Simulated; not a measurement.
# Single-point calculation, with input and output: K8AlTa7O24 (part 1 of 2)

System: K8AlTa7O24 (defect cell, 40 atoms in the cell).
Method: DFT, HSE06, PAW, plane waves (unnamed code).

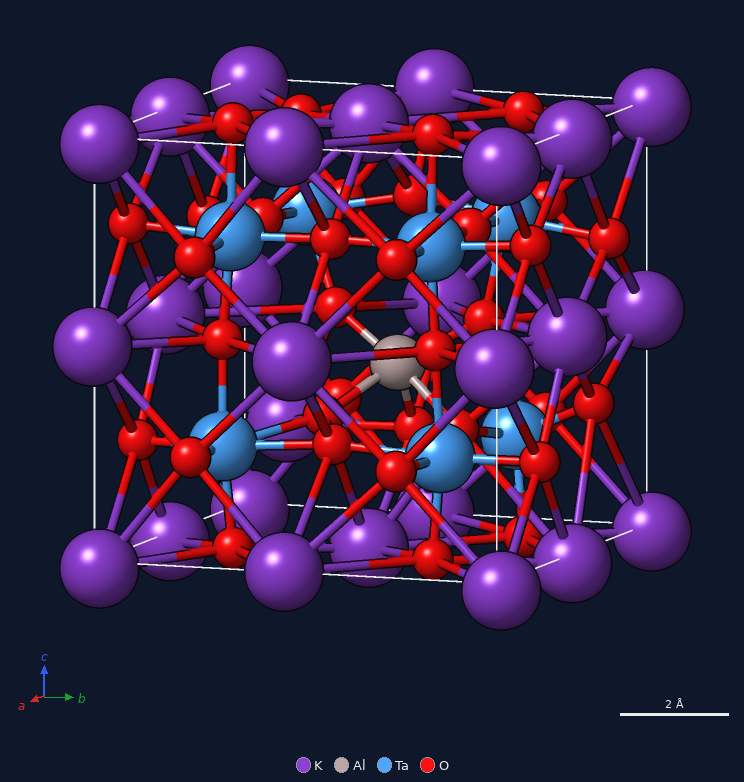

*The structure as given in the input (ball-and-stick view of the cell of the calculation, seen slightly off an axis). An atom can appear more than once, as a periodic image.*

Results in brief:

- outcome: converged
- electrons treated: 310
- free energy: −96028.1659 eV
- Fermi energy: 9.554 eV
- largest force (length of the vector): 0.731 eV/Å
- hardware: 1 × NVIDIA H100 80GB HBM3, 4 threads of AMD EPYC, 41 GiB of memory available, shared host
- wall time: 9.4 s (CPU time 18 s)
- peak memory: 1.8 GiB

Remarks:

Spin–orbit coupling is left out, which matters for Ta. The k-point mesh may be coarse for a cell of this size, so the results may not be converged.

The input:
```yaml
crystal:
  lattice:
    - [7.970878, 0.000000, 0.000000]
    - [0.000000, 7.970878, 0.000000]
    - [0.000000, 0.000000, 7.970878]
  atoms:
    - { symbol: K, position: [0.007420, 0.014486, 0.985380] }
    - { symbol: K, position: [0.994253, 0.992393, 0.505068] }
    - { symbol: K, position: [0.008475, 0.474625, 0.001880] }
    - { symbol: K, position: [0.997622, 0.489464, 0.496741] }
    - { symbol: K, position: [0.495340, 0.999094, 0.977630] }
    - { symbol: K, position: [0.500084, 0.989005, 0.511449] }
    - { symbol: K, position: [0.492365, 0.492245, 0.987264] }
    - { symbol: K, position: [0.318070, 0.221888, 0.244447] }
    - { symbol: Al, position: [0.393239, 0.526991, 0.412168] }
    - { symbol: Ta, position: [0.250876, 0.246708, 0.736634] }
    - { symbol: Ta, position: [0.217921, 0.754279, 0.228471] }
    - { symbol: Ta, position: [0.244437, 0.740724, 0.743776] }
    - { symbol: Ta, position: [0.771224, 0.232597, 0.252310] }
    - { symbol: Ta, position: [0.746151, 0.242622, 0.744246] }
    - { symbol: Ta, position: [0.728766, 0.758123, 0.246318] }
    - { symbol: Ta, position: [0.745332, 0.740766, 0.744613] }
    - { symbol: O, position: [0.261748, 0.237307, 0.963181] }
    - { symbol: O, position: [0.325948, 0.347891, 0.523368] }
    - { symbol: O, position: [0.248930, 0.785884, 0.996381] }
    - { symbol: O, position: [0.266677, 0.694921, 0.503853] }
    - { symbol: O, position: [0.745917, 0.249061, 0.010175] }
    - { symbol: O, position: [0.751702, 0.225534, 0.500893] }
    - { symbol: O, position: [0.737105, 0.743137, 0.007475] }
    - { symbol: O, position: [0.750526, 0.753891, 0.501807] }
    - { symbol: O, position: [0.993599, 0.236057, 0.256909] }
    - { symbol: O, position: [0.004119, 0.249790, 0.729805] }
    - { symbol: O, position: [0.977082, 0.740857, 0.247368] }
    - { symbol: O, position: [0.999640, 0.750791, 0.749640] }
    - { symbol: O, position: [0.575049, 0.410728, 0.306061] }
    - { symbol: O, position: [0.513027, 0.236395, 0.754194] }
    - { symbol: O, position: [0.493357, 0.715862, 0.278349] }
    - { symbol: O, position: [0.501261, 0.748631, 0.754209] }
    - { symbol: O, position: [0.246432, 0.959707, 0.317598] }
    - { symbol: O, position: [0.249809, 0.999294, 0.709011] }
    - { symbol: O, position: [0.249442, 0.515331, 0.239605] }
    - { symbol: O, position: [0.240863, 0.509785, 0.783507] }
    - { symbol: O, position: [0.707247, 0.997868, 0.245368] }
    - { symbol: O, position: [0.756766, 0.993732, 0.761946] }
    - { symbol: O, position: [0.733914, 0.493564, 0.264947] }
    - { symbol: O, position: [0.755133, 0.495695, 0.751328] }
  symmetry: { detect: false }
kpoints:
  mp_grid: { grid: [1, 1, 1], shift: [0.25, 0.25, 0.25] }
hamiltonian:
  xc: hse06
scf:
  occupations: { method: fermi_dirac, width: 0.01 }
output:
  forces: true
  eigenvalues: true
  populations: true
  eigenstates: { kpoints: [[0.25, 0.25, 0.25]], e_range: [-6.0, 6.0], localisation: true }
```

Command:
```bash
dft run in.yaml --threads 4 --pin off --max-ram 38950MiB --runs-dir r --events-out ev --progress --plain --backend cuda --devices 0, --max-vram 37GiB
```

What the program printed:
```
Pseudopotentials: kind: paw
Functional definition: HSE06
  parameter a = 0.25
  parameter omega = 0.11/bohr
  exchange = pbe_x - a*pbe_x_sr(omega) + a*exact_x_sr(omega)
  correlation = pbe_c
Crystal: 40 atoms, lattice volume = 506.429 Å³
Basis set: ecut = 420 eV, 9843 PW (Γ), exchange–correlation on 108×108×108 points (8 copies of the dense FFT grid, shifted against one another)
Bands: 195, of which v1, the nominal top of the filled ones, is band 155 counted from 1 (154 counted from 0)
Symmetry: 1 space group operations
k-points: 1
Non-local potential: K, projectors of the file, l = 0: 3, l = 1: 2, l = 2: 2
Non-local potential: Al, projectors of the file, l = 0: 2, l = 1: 2, l = 2: 1
Non-local potential: Ta, projectors of the file, l = 0: 3, l = 1: 2, l = 2: 2, l = 3: 1
Non-local potential: O, projectors of the file, l = 0: 2, l = 1: 2, l = 2: 1
PAW form: soft (Blöchl's): semilocal exchange-correlation on the pseudo side does not see the compensation charge
PAW frozen core: K, regenerated for the run's functional, and the local potential with it (the file was generated under x = pbe(κ = 0.804, μ = 0.2195149727645171), c = pbe(β = 0.06672455060314922))
PAW frozen core: Al, regenerated for the run's functional, and the local potential with it (the file was generated under x = pbe(κ = 0.804, μ = 0.2195149727645171), c = pbe(β = 0.06672455060314922))
PAW frozen core: Ta, regenerated for the run's functional, and the local potential with it (the file was generated under x = pbe(κ = 0.804, μ = 0.2195149727645171), c = pbe(β = 0.06672455060314922))
PAW frozen core: O, regenerated for the run's functional, and the local potential with it (the file was generated under x = pbe(κ = 0.804, μ = 0.2195149727645171), c = pbe(β = 0.06672455060314922))
PAW one-centre angular grid: K, 110 points (default); XC on 64 Gauss nodes
PAW one-centre angular grid: Al, 110 points (default); XC on 64 Gauss nodes
PAW one-centre angular grid: Ta, 590 points (default); XC on 64 Gauss nodes
PAW one-centre angular grid: O, 110 points (default); XC on 96 Gauss nodes
Initial density: superposition of atomic densities (neutral atoms: chi_scale 0, normalization atom), corrected by the library's trained network
Initial wavefunctions: pseudopotential atomic-orbital guess
Functional: x = pbe(κ = 0.804, μ = 0.2195149727645171), c = pbe(β = 0.06672455060314922), warm-up for x = pbe(κ = 0.804, μ = 0.2195149727645171) + 0.25 (exact − pbe) at short range (hse, ω = 0.20786987370883472 Å⁻¹), c = pbe(β = 0.06672455060314922); HSE06 as pw.x's `hse` composes it (authors' and Libxc's form: `xc: wpbeh`)
SCF iter   1: F=—  HF=-96020.825171 eV  |F-HF|=—  |Δ(HF+E_count)|=         —  Δρ=4.99e-3  dr2=1.40e-1  ethr=1.77e-3  ⟨swp⟩=17.0  Hψ=946  notcnv=0
preconditioner: auto → none  [insulator: Δε(μ)=3.099 eV  Ē_g=13.470 eV  σ=0.010 eV  W_gap=1.00  n_scr=146 (ndim 8)  ℏωp=25.5 eV  f_vac=0.026  D(μ)=0.00/eV (n_scr^D=0)]
SCF iter   2: F=—  HF=-96020.824092 eV  |F-HF|=—  |Δ(HF+E_count)|=   1.08e-3  Δρ=4.83e-3  dr2=1.27e-1  ethr=4.50e-5  ⟨swp⟩=8.0  Hψ=658  notcnv=0
iter 3 solved again at ethr=2.26e-6 eV; its pass at ethr=4.09e-5 eV (dr2=7.01e-3 eV) is discarded
SCF iter   3: F=—  HF=-96020.799799 eV  |F-HF|=—  |Δ(HF+E_count)|=   2.43e-2  Δρ=1.59e-3  dr2=7.06e-3  ethr=2.26e-6  ⟨swp⟩=5.0  Hψ=917  notcnv=0
SCF iter   4: F=—  HF=-96020.800296 eV  |F-HF|=—  |Δ(HF+E_count)|=   4.97e-4  Δρ=8.24e-4  dr2=2.66e-3  ethr=2.26e-6  ⟨swp⟩=7.0  Hψ=524  notcnv=0
SCF iter   5: F=-96020.800166 eV  HF=-96020.800120 eV  |F-HF|=4.59e-5  |Δ(HF+E_count)|=   1.76e-4  Δρ=2.56e-4  dr2=1.45e-4  ethr=8.57e-7  ⟨swp⟩=6.0  Hψ=437  notcnv=0
SCF 1 stopped early in 5 iterations: F = -96020.800166 eV  dr2 = 1.45e-4
  greatest PAW one-centre occupation: 0.998 electrons in one spin orbital (limit 2), on the Ta atom at site 12 (counted from 0), in its partial waves of l = 0
Initial density: handed on by an earlier stage of this run
Initial wavefunctions: those handed on with the density
Functional: x = pbe(κ = 0.804, μ = 0.2195149727645171) + 0.25 (exact − pbe) at short range (hse, ω = 0.20786987370883472 Å⁻¹), c = pbe(β = 0.06672455060314922); HSE06 as pw.x's `hse` composes it (authors' and Libxc's form: `xc: wpbeh`)
Exchange kernel: α = 0.2500, screened, ω = 0.2079 Å⁻¹, Wigner–Seitz truncation, v(0) = 776.2498 eV·Å³, q-mesh 1×1×1, nearest image of the exchange supercell L = 7.97 Å, pair-density grid 40×40×40, without the augmentation charges, whose exchange is taken in its separable form (sized by the pseudopotential files, 54×54×54 at the most)
Frozen-core exchange: fock
SCF iter   1: F=—  HF=-96028.403157 eV  |F-HF|=—  |Δ(HF+E_count)|=         —  Δρ=1.19e-2  dr2=1.17e0  ethr=4.69e-7  ⟨swp⟩=11.0  Hψ=1119  notcnv=0
preconditioner: auto → none  [insulator: Δε(μ)=4.776 eV  Ē_g=15.798 eV  σ=0.010 eV  W_gap=1.00  n_scr=146 (ndim 8)  ℏωp=25.5 eV  f_vac=0.026  D(μ)=0.00/eV (n_scr^D=0)]
SCF iter   2: F=—  HF=-96028.157513 eV  |F-HF|=—  |Δ(HF+E_count)|=   2.46e-1  Δρ=1.03e-2  dr2=5.13e-1  ethr=4.69e-7  ⟨swp⟩=8.0  Hψ=999  notcnv=0
SCF iter   3: F=—  HF=-96028.053252 eV  |F-HF|=—  |Δ(HF+E_count)|=   1.04e-1  Δρ=2.88e-3  dr2=4.46e-2  ethr=4.69e-7  ⟨swp⟩=6.0  Hψ=888  notcnv=0
SCF iter   4: F=—  HF=-96028.173665 eV  |F-HF|=—  |Δ(HF+E_count)|=   1.20e-1  Δρ=2.24e-3  dr2=2.81e-2  ethr=4.69e-7  ⟨swp⟩=6.0  Hψ=762  notcnv=0
SCF iter   5: F=—  HF=-96028.165909 eV  |F-HF|=—  |Δ(HF+E_count)|=   7.76e-3  Δρ=6.30e-4  dr2=1.73e-3  ethr=4.69e-7  ⟨swp⟩=5.0  Hψ=701  notcnv=0
SCF iter   6: F=—  HF=-96028.167230 eV  |F-HF|=—  |Δ(HF+E_count)|=   1.32e-3  Δρ=4.58e-4  dr2=8.01e-4  ethr=4.69e-7  ⟨swp⟩=6.0  Hψ=539  notcnv=0
SCF iter   7: F=—  HF=-96028.167056 eV  |F-HF|=—  |Δ(HF+E_count)|=   1.74e-4  Δρ=1.24e-4  dr2=7.53e-5  ethr=2.49e-7  ⟨swp⟩=3.0  Hψ=359  notcnv=0
SCF iter   8: F=—  HF=-96028.167173 eV  |F-HF|=—  |Δ(HF+E_count)|=   1.17e-4  Δρ=1.33e-4  dr2=1.03e-4  ethr=1.55e-8  ⟨swp⟩=6.0  Hψ=471  notcnv=0
SCF iter   9: F=-96028.167145 eV  HF=-96028.167152 eV  |F-HF|=7.45e-6  |Δ(HF+E_count)|=   2.03e-5  Δρ=3.85e-5  dr2=1.23e-5  ethr=1.55e-8  ⟨swp⟩=4.0  Hψ=419  notcnv=0
SCF 2 stopped early in 9 iterations: F = -96028.167145 eV  dr2 = 1.23e-5
  Residual-converged pass: ⟨swp⟩=4.0  Hψ=527  notcnv=0  max |occ|·‖R‖ = 5.6e-6 eV (tolerance 6.7e-6 eV)  dr2=1.24e-5  dr2_onsite=4.18e-7  max |Δocc| = 0.0e0
  greatest PAW one-centre occupation: 0.997 electrons in one spin orbital (limit 2), on the Ta atom at site 12 (counted from 0), in its partial waves of l = 0
hybrid outer 1: dexx = +1.328e-1 eV, tail = 9.77e-5 eV
SCF iter   1: F=—  HF=-96028.165943 eV  |F-HF|=—  |Δ(HF+E_count)|=         —  Δρ=3.38e-5  dr2=4.04e-6  ethr=1.58e-7  ⟨swp⟩=8.0  Hψ=535  notcnv=0
preconditioner: auto → none  [insulator: Δε(μ)=4.409 eV  Ē_g=15.613 eV  σ=0.010 eV  W_gap=1.00  n_scr=146 (ndim 8)  ℏωp=25.5 eV  f_vac=0.030  D(μ)=0.00/eV (n_scr^D=0)]
SCF iter   2: F=—  HF=-96028.165943 eV  |F-HF|=—  |Δ(HF+E_count)|=   2.53e-7  Δρ=1.39e-5  dr2=4.54e-7  ethr=9.12e-10  ⟨swp⟩=3.0  Hψ=410  notcnv=0
SCF iter   3: F=—  HF=-96028.165944 eV  |F-HF|=—  |Δ(HF+E_count)|=   1.41e-6  Δρ=9.46e-6  dr2=4.09e-7  ethr=8.58e-11  ⟨swp⟩=8.0  Hψ=572  notcnv=0
SCF iter   4: F=—  HF=-96028.165944 eV  |F-HF|=—  |Δ(HF+E_count)|=   5.79e-8  Δρ=3.78e-6  dr2=9.22e-8  ethr=8.58e-11  ⟨swp⟩=4.0  Hψ=434  notcnv=0
SCF iter   5: F=—  HF=-96028.165944 eV  |F-HF|=—  |Δ(HF+E_count)|=   1.89e-8  Δρ=1.07e-6  dr2=4.99e-9  ethr=2.59e-11  ⟨swp⟩=3.0  Hψ=431  notcnv=0
SCF iter   6: F=—  HF=-96028.165944 eV  |F-HF|=—  |Δ(HF+E_count)|=   1.61e-8  Δρ=1.05e-6  dr2=3.49e-9  ethr=6.31e-12 (applied; sched 1.00e-12)  ⟨swp⟩=5.0  Hψ=446  notcnv=0
SCF iter   7: F=-96028.165944 eV  HF=-96028.165944 eV  |F-HF|=1.46e-10  |Δ(HF+E_count)|=  6.84e-10  Δρ=3.62e-7  dr2=2.74e-10  ethr=4.95e-12 (applied; sched 1.00e-12)  ⟨swp⟩=2.0  Hψ=350  notcnv=0
SCF 3 converged in 7 iterations: F = -96028.165944 eV  dr2 = 2.74e-10
  Residual-converged pass: ⟨swp⟩=3.0  Hψ=417  notcnv=0  max |occ|·‖R‖ = 7.6e-7 eV (tolerance 1.2e-6 eV)  dr2=3.18e-10  dr2_onsite=2.91e-11  max |Δocc| = 0.0e0
```
